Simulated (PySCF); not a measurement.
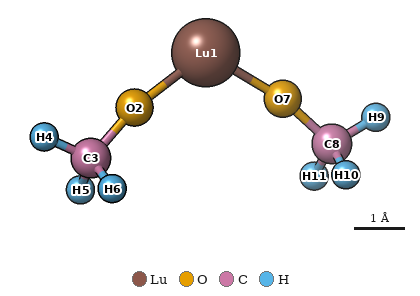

Figure 1. The structure as given in the input (ball-and-stick view, seen at a tilt; atoms are numbered from 1 in the order of the input). Sticks mark near contacts.

# Two runs on C$_{2}$H$_{6}$LuO$_{2}$

System: C$_{2}$H$_{6}$LuO$_{2}$, charge +1.
Method of the first run: RKS PBE0, Lu lcecp-1-SVP with ECP60, O def2-SVP, C def2-SVP, H def2-SVP; non-relativistic Hamiltonian with a scalar-relativistic core potential; density fitting (PySCF 2.14.0).

Text and figures count atoms from 1; the logs count them from 0 in places.

**Input, the first run**
```python
mol = gto.M(atom='''
Lu     0.00000     0.00000    -0.39853
O      1.61678    -0.00000     0.62668
C      2.62862    -0.00000     1.60012
H      3.61704    -0.00000     1.11529
H      2.54882     0.89403     2.23766
H      2.54882    -0.89403     2.23766
O     -1.61678    -0.00000     0.62668
C     -2.62862    -0.00000     1.60012
H     -3.61704    -0.00000     1.11529
H     -2.54882    -0.89403     2.23766
H     -2.54882     0.89403     2.23766''',
    basis={'Lu': 'lcecp-1-SVP', 'O': 'def2-SVP', 'C': 'def2-SVP', 'H': 'def2-SVP'},
    ecp={'Lu': 'lcecp-1-SVP'},
    charge=1, spin=0)
mf = dft.RKS(mol, xc='PBE0')
mf.grids.atom_grid = (50, 194)  # f atoms: at least (60, 302), unpruned
mf = mf.density_fit()  # Lu AutoAux, O def2-universal-JKFIT, C def2-universal-JKFIT, H def2-universal-JKFIT
mf.conv_tol = 1e-08; mf.max_cycle = 55
mf.kernel(dm0)
```

The script is an equivalent of the set-up of the self-consistent field. The run itself was carried out by a driver, which started from the orbitals of the step before it where there was one and computed the further properties.

Launched with:
```bash
OMP_NUM_THREADS=2 python <driver script>
```

Hardware: 2 threads of Arm Neoverse V2, 24 GiB of memory available, shared host.

**Output (the first run)**
```
init E= -269.695288074863
  HOMO = -0.548356888710666  LUMO = -0.344649261987584  gap/eV = 5.54317
cycle= 1 E= -269.362853671105  delta_E= 0.332  |g|= 1.26  |ddm|= 3.47
  HOMO = -0.261730757998406  LUMO = -0.252662250414268  gap/eV = 0.24677
cycle= 2 E= -265.623664649319  delta_E= 3.74  |g|= 3.92  |ddm|= 4.08
  HOMO = -0.440181626123942  LUMO = -0.223503882892018  gap/eV = 5.89610
cycle= 3 E= -269.656560343455  delta_E= -4.03  |g|= 0.295  |ddm|= 3.77
  HOMO = -0.444604349279474  LUMO = -0.277822950606684  gap/eV = 4.53835
cycle= 4 E= -269.680439250538  delta_E= -0.0239  |g|= 0.145  |ddm|= 0.555
  HOMO = -0.448602854374795  LUMO = -0.267338227352255  gap/eV = 4.93246
cycle= 5 E= -269.685375153772  delta_E= -0.00494  |g|= 0.0287  |ddm|= 0.138
  HOMO = -0.446898074530238  LUMO = -0.263194387778903  gap/eV = 4.99883
cycle= 6 E= -269.685575715277  delta_E= -0.000201  |g|= 0.00557  |ddm|= 0.031
  HOMO = -0.447890849749343  LUMO = -0.263273061070922  gap/eV = 5.02371
cycle= 7 E= -269.685583041192  delta_E= -7.33e-06  |g|= 0.00119  |ddm|= 0.00504
  HOMO = -0.447913316228769  LUMO = -0.26323314413807  gap/eV = 5.02540
cycle= 8 E= -269.685583339302  delta_E= -2.98e-07  |g|= 0.000264  |ddm|= 0.00097
  HOMO = -0.447937156782567  LUMO = -0.263236609311022  gap/eV = 5.02596
cycle= 9 E= -269.685583355678  delta_E= -1.64e-08  |g|= 3.88e-05  |ddm|= 0.000257
  HOMO = -0.447940020682043  LUMO = -0.263239308628538  gap/eV = 5.02596
cycle= 10 E= -269.68558335601  delta_E= -3.32e-10  |g|= 3.2e-06  |ddm|= 3.42e-05
  HOMO = -0.447940202569926  LUMO = -0.263238868662459  gap/eV = 5.02598
Extra cycle  E= -269.685583356011  delta_E= -1.02e-12  |g|= 4.05e-06  |ddm|= 7.87e-06
converged SCF energy = -269.685583356011
```

For the second run the input was changed thus:
```diff
-Lu     0.00000     0.00000    -0.39853
-O      1.61678    -0.00000     0.62668
-C      2.62862    -0.00000     1.60012
-H      3.61704    -0.00000     1.11529
-H      2.54882     0.89403     2.23766
-H      2.54882    -0.89403     2.23766
-O     -1.61678    -0.00000     0.62668
-C     -2.62862    -0.00000     1.60012
-H     -3.61704    -0.00000     1.11529
-H     -2.54882    -0.89403     2.23766
-H     -2.54882     0.89403     2.23766''',
+Lu     0.00000     0.00000     0.00000
+O      1.82860     0.00000     0.81840
+C      3.11560     0.00000     1.39430
+H      3.86700     0.00000     0.60470
+H      3.23730     0.89000     2.01170
+H      3.23730    -0.89000     2.01170
+O     -1.82860     0.00000     0.81840
+C     -3.11560     0.00000     1.39430
+H     -3.86700     0.00000     0.60470
+H     -3.23730    -0.89000     2.01170
+H     -3.23730     0.89000     2.01170''',
```

Predict how the results change.

With the same method and basis, the second run lies 6.6 kcal/mol higher. The HOMO goes from −12.19 to −12.00 eV. The LUMO goes from −7.16 to −7.49 eV. The number of SCF iterations is the same. On the same kind of shared host the second run took about 1.5 times as long.

**Output (the second run)**
```
init E= -269.634472592428
  HOMO = -0.544198009185406  LUMO = -0.348471927345795  gap/eV = 5.32598
cycle= 1 E= -269.346619019222  delta_E= 0.288  |g|= 1.26  |ddm|= 3.43
  HOMO = -0.268223729663435  LUMO = -0.261695199000298  gap/eV = 0.17765
cycle= 2 E= -264.322525142889  delta_E= 5.02  |g|=  4.4  |ddm|= 4.49
  HOMO = -0.417330755117503  LUMO = -0.225121229227856  gap/eV = 5.23029
cycle= 3 E= -269.643768362419  delta_E= -5.32  |g|= 0.313  |ddm|=  4.2
  HOMO = -0.43816298853209  LUMO = -0.291449946348173  gap/eV = 3.99227
cycle= 4 E= -269.668591536696  delta_E= -0.0248  |g|= 0.158  |ddm|= 0.597
  HOMO = -0.441601878528047  LUMO = -0.279722743328801  gap/eV = 4.40496
cycle= 5 E= -269.674752103827  delta_E= -0.00616  |g|= 0.0315  |ddm|= 0.152
  HOMO = -0.439770852199585  LUMO = -0.27522470086144  gap/eV = 4.47753
cycle= 6 E= -269.674981445733  delta_E= -0.000229  |g|= 0.00819  |ddm|= 0.0328
  HOMO = -0.4408676428705  LUMO = -0.275298004353157  gap/eV = 4.50538
cycle= 7 E= -269.674997009093  delta_E= -1.56e-05  |g|= 0.00157  |ddm|= 0.0067
  HOMO = -0.440926320126809  LUMO = -0.275255401026932  gap/eV = 4.50814
cycle= 8 E= -269.674997544722  delta_E= -5.36e-07  |g|= 0.000318  |ddm|= 0.00124
  HOMO = -0.440956194385619  LUMO = -0.2752570203847  gap/eV = 4.50890
cycle= 9 E= -269.674997570188  delta_E= -2.55e-08  |g|= 2.47e-05  |ddm|= 0.000343
  HOMO = -0.440956392504148  LUMO = -0.275259369487458  gap/eV = 4.50885
cycle= 10 E= -269.67499757035  delta_E= -1.62e-10  |g|= 4.27e-06  |ddm|= 2.87e-05
  HOMO = -0.440956079972607  LUMO = -0.275259462598328  gap/eV = 4.50883
Extra cycle  E= -269.674997570353  delta_E= -3.07e-12  |g|= 4.42e-06  |ddm|= 8.87e-06
converged SCF energy = -269.674997570353
```

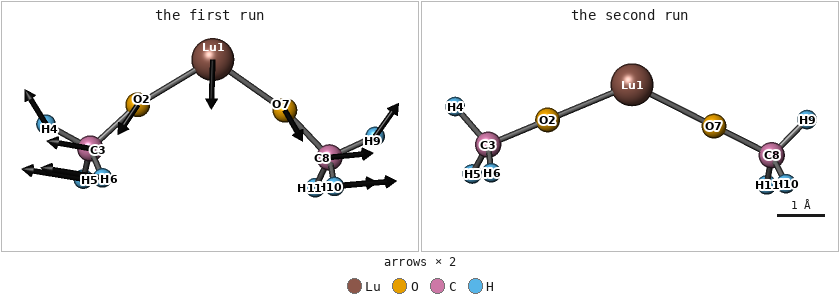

Figure 2. The two input geometries at one scale (ball-and-stick view, seen at a tilt). The black arrows on the first give the shifts of the atoms after the best rigid fit, magnified 2 times. The largest moves after the best rigid fit, 0.69 Å, are those of H5, H6, H10 and H11. By element the largest moves are H 0.69 Å, Lu 0.54 Å, C 0.49 Å, O 0.39 Å. Among the contacts that change: Lu1–O2 1.914 → 2.003 Å, C3–H4 1.101 → 1.090 Å, O2–C3 1.404 → 1.410 Å.

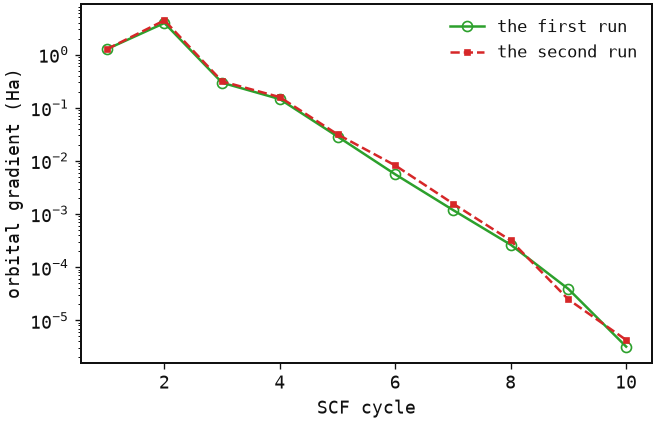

Figure 3. Convergence of the two runs: orbital gradient against the SCF cycle. The first run takes 10 cycles in all, and the second run takes 10.

**The two runs side by side**

```csv
quantity,the first run,the second run
outcome,converged,converged
total energy (hartree),−269.685583,−269.674998
HOMO (eV),−12.19,−12.00
LUMO (eV),−7.16,−7.49
SCF iterations,10,10
basis functions,119,119
wall time (shared host),3 s,4.5 s
```
